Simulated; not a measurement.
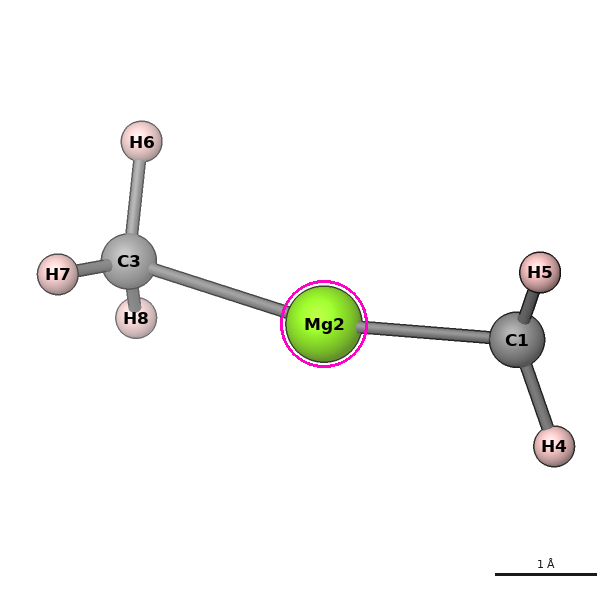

(Drawn from a calculation with the program.)

Orthographic view. Atoms fade into the background with distance from the viewer. Charge −1, singlet. Geometry: atoms displaced at random (about 0.12 Å) from a stationary point of PBE0-D4.

> Name the neighbours of the circled atom.

The circled atom is Mg2; it is bonded to C1, C3.

> Which atom is nearest the viewer?

H5, 1.7 Å in front of the mean position.

> Of C3 and H7, which is nearer the viewer?

H7; the bond to C3 points away from the viewer, so it looks shorter than its 0.94 Å.

> Which atom is farthest from the viewer?

H8, 1.8 Å behind the mean position.

Time and hardware: the PBE-D4/def2-TZVPPD run behind this (8 atoms in its input) needed 3.4 s on 2 threads of Arm Neoverse V1. The host was shared, so the time is rough. The program was a development build.
